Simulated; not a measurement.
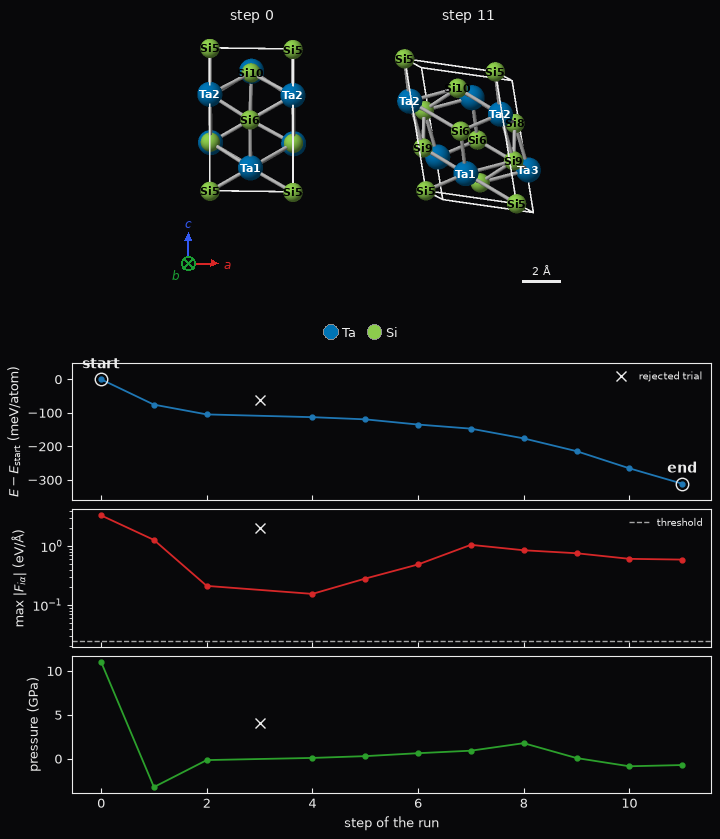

First and last geometry of a relaxation of solid Ta2Si3 (a generated structure, set up in P1) (coarse preliminary run), with the history of the run. A ball-and-stick model of the cell of the calculation, seen along the b axis.

Level of theory: DFT PBE, scalar-relativistic, plane waves, PAW. (plane-wave cutoff 420 eV; k-point mesh 6 × 4 × 4; occupations gaussian; smearing width 0.2 eV; no spin polarisation; cell and atoms relaxed; force threshold 0.025 eV/Å; at most 60 steps)

### What do the curves and the structures tell?

The run was cut off at its time limit before the relaxation converged, so the last structure is only a point on the way. Over 10 accepted moves (11 points after the start) the energy falls by 311 meV per atom. Largest force component: 3.3 eV/Å at the start, 0.59 eV/Å at the end. The pressure goes from 11.05 to −0.71 GPa. The line search rejected the trial step at point 3 of the run. A Ta atom moves most relative to the cell: 0.59 Å roughly along [−1 2 0]. By element the largest moves are Ta 0.59 Å, Si 0.40 Å. The drawn cell changes as follows: a 4.379 → 4.862 Å (+11.0 %), b 5.170 → 5.235 Å (+1.3 %), c 7.522 → 7.080 Å (−5.9 %), α 90.7° → 102.9°, β 90.8° → 107.9°, γ 91.7° → 72.2°; the volume changes by −5.0 %. Near-neighbour distances that change, for instance: Ta–Ta 4.897 → 3.227 Å, Ta–Ta 4.711 → 3.229 Å, Si–Si 2.797 → 4.135 Å, Si–Si 2.868 → 4.146 Å. Bonds break: Ta–Ta (2.70 → 3.64 Å), Ta–Ta (2.75 → 3.63 Å). Among the angles between lasting bonds that change: Ta–Si–Ta 121.6° → 75.7°, Ta–Si–Ta 118.0° → 76.1°, Ta–Si–Ta 117.1° → 75.8°. The space group stays P1 (No. 1). The run took 9 min on 1 thread of Arm Neoverse V2, on a shared host, peak memory 0.56 GiB.
